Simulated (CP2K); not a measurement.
# KLi (SMILES [Li][K]): PM3

Aim: the vertical singlet–triplet gap of KLi at PM3, from 2 runs. 

The calculation is run with CP2K 2026.2.

6 further runs of the same task are left out: 5 that didn't finish, 1 set aside as unsound or not needed.

### Step 1. The structure to begin with

KLi has 2 atoms, charge 0, and is taken as a singlet. As SMILES, `[Li][K]`. The bond length is the measured one.

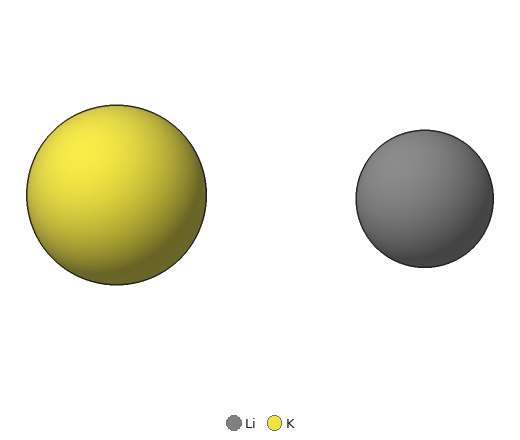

Viewed from a chosen angle; lithium grey, potassium yellow.

### Step 2. The energy at PM3

calc.inp

```
&GLOBAL
  PROJECT calc
  RUN_TYPE ENERGY
  PRINT_LEVEL MEDIUM
&END GLOBAL

&FORCE_EVAL
  METHOD Quickstep
  &DFT
    &QS
      METHOD PM3
      EPS_DEFAULT 1.0E-10
      &SE
        &COULOMB
          CUTOFF [angstrom] 50
          RC_RANGE [angstrom] 0
        &END COULOMB
        &EXCHANGE
          CUTOFF [angstrom] 50
          RC_RANGE [angstrom] 0
        &END EXCHANGE
      &END SE
    &END QS
    &POISSON
      PERIODIC NONE
      POISSON_SOLVER ANALYTIC
    &END POISSON
    &SCF
      SCF_GUESS ATOMIC
      EPS_SCF 1.0E-06
      MAX_SCF 80
      ADDED_MOS 8
      &DIAGONALIZATION
        ALGORITHM STANDARD
      &END DIAGONALIZATION
      &MIXING
        METHOD DIRECT_P_MIXING
        ALPHA 0.4
      &END MIXING
    &END SCF
    &PRINT
      &MOMENTS
        PERIODIC F
        REFERENCE COM
        MAX_MOMENT 1
      &END MOMENTS
      &MO ON
        ENERGIES T
        OCCUPATION_NUMBERS T
        NDIGITS 6
        &EACH
          QS_SCF 0
        &END EACH
        ADD_LAST NUMERIC
      &END MO
      &HIRSHFELD OFF
      &END HIRSHFELD
    &END PRINT
  &END DFT
  &SUBSYS
    &CELL
      ABC 8 8 11.3
      PERIODIC NONE
    &END CELL
    &COORD
      UNIT bohr
      Li     0.0000000     0.0000000     0.0000000
      K      0.0000000     0.0000000     6.1794044
    &END COORD
    &TOPOLOGY
      &CENTER_COORDINATES
      &END CENTER_COORDINATES
    &END TOPOLOGY
  &END SUBSYS
&END FORCE_EVAL
```

Launch:

```console
$ OMP_NUM_THREADS=1 cp2k.psmp calc.inp > calc.out
```

Output:

```text
CP2K| version string:                                       CP2K version 2026.2
[...]
 GLOBAL| Method name                                                        CP2K
[...]
 GLOBAL| Run type                                                         ENERGY
[...]
 *** WARNING in qs_environment.F:2210 :: More added MOs requested than     ***
 *** available. The full set of unoccupied MOs will be used. Use           ***
 *** 'ADDED_MOS -1' to always use all available MOs and to get rid of this ***
[...]
                             - Atoms:                                          2
[...]
                             - Spherical basis functions:                      8
[...]
 Number of electrons:                                                          2
[...]
     1 P_Mix/Diag. 0.40E+00    0.0     1.55294658        -0.1047918923 -1.05E-01
[...]
    15 DIIS/Diag.  0.27E-07    0.0     0.00000021        -0.3643792502 -3.40E-11
  *** SCF run converged in    15 steps ***
  Core-core repulsion energy [eV]:                              3.14499396029582
  Core Hamiltonian energy [eV]:                               -10.47744955450239
  Two-electron integral energy [eV]:                           -5.16561610591015
  Electronic energy [eV]:                                     -13.06025760745746
  Total energy [eV]:                                           -9.91526364716165
  Atomic reference energy [eV]:                                12.00246915108322
  Heat of formation [kcal/mol]:                                48.13210617168412
[...]
 SE_DIPOLE| Moment [Debye]         -0.00000000      -0.00000000      -4.20026871
 SE_DIPOLE| Derivative [a.u.]       0.00000000       0.00000000       0.00000000
 ENERGY| Total FORCE_EVAL ( QS ) energy [hartree]             -0.364379250222244
[...]
```

Wall time 0.26 s (1 thread of Arm Neoverse V1, shared host).

### Step 3. The triplet

gas.inp

```
&global
  project_name gas
  run_type ENERGY
  print_level MEDIUM
&end global
&force_eval
  method QS
  &dft
    multiplicity 3
    uks T
    &qs
      method PM3
      eps_default 1.0E-10
      &se
        &coulomb
          cutoff [angstrom] 50
          rc_range [angstrom] 0
        &end coulomb
        &exchange
          cutoff [angstrom] 50
          rc_range [angstrom] 0
        &end exchange
      &end se
    &end qs
    &poisson
      periodic NONE
      poisson_solver ANALYTIC
    &end poisson
    &scf
      scf_guess ATOMIC
      eps_scf 1.0E-06
      max_scf 80
      added_mos 8
      &diagonalization
        algorithm STANDARD
      &end diagonalization
      &mixing
        method DIRECT_P_MIXING
        alpha 0.4
      &end mixing
    &end scf
    &print
      &moments
        periodic F
        reference COM
        max_moment 1
      &end moments
      &mo ON
        energies T
        occupation_numbers T
        ndigits 6
        &each
          qs_scf 0
        &end each
        add_last NUMERIC
      &end mo
      &hirshfeld OFF
      &end hirshfeld
    &end print
  &end dft
  &subsys
    &cell
      abc 8 8 11.3
      periodic NONE
    &end cell
    &coord
      UNIT bohr
      Li     0.0000000     0.0000000     0.0000000
      K      0.0000000     0.0000000     6.1794044
    &end coord
    &topology
      &center_coordinates
      &end center_coordinates
    &end topology
  &end subsys
&end force_eval
```

Launch:

```console
$ OMP_NUM_THREADS=1 cp2k.psmp gas.inp > gas.out
```

Output:

```text
CP2K| version string:                                       CP2K version 2026.2
[...]
 GLOBAL| Method name                                                        CP2K
[...]
 GLOBAL| Run type                                                         ENERGY
[...]
 *** WARNING in qs_environment.F:2210 :: More added MOs requested than     ***
 *** available. The full set of unoccupied MOs will be used. Use           ***
 *** 'ADDED_MOS -1' to always use all available MOs and to get rid of this ***
[...]
                             - Atoms:                                          2
[...]
                             - Spherical basis functions:                      8
[...]
 Number of electrons:                                                          2
[...]
     1 P_Mix/Diag. 0.40E+00    0.0     0.87355779        -0.0581721648 -5.82E-02
[...]
    18 DIIS/Diag.  0.15E-06    0.0     0.00000099        -0.3526368155 -1.90E-13
  *** SCF run converged in    18 steps ***
  Core-core repulsion energy [eV]:                              3.14499396029582
  Core Hamiltonian energy [eV]:                                -9.57738586362137
  Two-electron integral energy [eV]:                           -6.32668769297795
  Electronic energy [eV]:                                     -12.74072971011035
  Total energy [eV]:                                           -9.59573574981453
  Atomic reference energy [eV]:                                12.00246915108322
  Heat of formation [kcal/mol]:                                55.50059511588750
[...]
 SE_DIPOLE| Moment [Debye]          0.00000000      -0.00000000      -6.12349458
 SE_DIPOLE| Derivative [a.u.]       0.00000000       0.00000000       0.00000000
 ENERGY| Total FORCE_EVAL ( QS ) energy [hartree]             -0.352636815547422
[...]
```

Run time: 0.29 s. Hardware: 1 thread of Arm Neoverse V1, shared host.

### Step 4. Outcome

Level: PM3.

```
                                        quantity          value
                           singlet: total energy    -0.36438 Eh
                          singlet: dipole moment         4.20 D
                            singlet: HOMO energy       -4.54 eV
                            singlet: LUMO energy       -0.74 eV
                          singlet: HOMO–LUMO gap        3.80 eV
                      singlet: heat of formation  48.1 kcal/mol
                           triplet: total energy    -0.35264 Eh
                          triplet: dipole moment         6.12 D
     triplet: HOMO energy (highest over α and β)       -4.20 eV
      triplet: LUMO energy (lowest over α and β)       -1.03 eV
                      triplet: heat of formation  55.5 kcal/mol
vertical energy of the triplet above the singlet       0.320 eV
```

In words: At this shape the triplet lies 0.32 eV (7.4 kcal/mol) above the singlet.
